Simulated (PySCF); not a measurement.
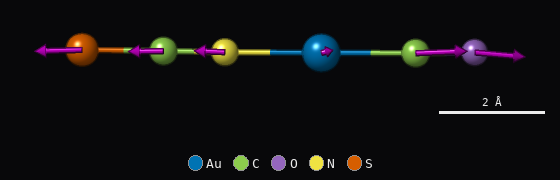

A relaxation of AuC2NSO. The starting structure is drawn; purple arrows show the displacements, magnified 10 times. The two geometries are superimposed by the best rigid fit.

A ball-and-stick model, seen face on.

The start comes from GFN2-xTB.

Theory: PBE0-D3(BJ)/def2-SVP geometry optimisation, gas phase (PySCF). 

**Describe the change and its energy.**

After 4 geometry steps the energy has fallen by 19.6 kJ/mol. The largest force component goes from 2.2 to 0.0074 eV/Å. A C atom moves most after the best rigid fit: 0.10 Å. By element the largest moves are C 0.10 Å, O 0.10 Å, S 0.09 Å, N 0.06 Å, Au 0.02 Å. Near-neighbour distances that change, for instance: Au–N 1.853 → 1.938 Å, Au–C 1.812 → 1.889 Å, C–S 1.563 → 1.587 Å, C–N 1.182 → 1.191 Å. The run took of the order of 30 core-seconds on a shared host.
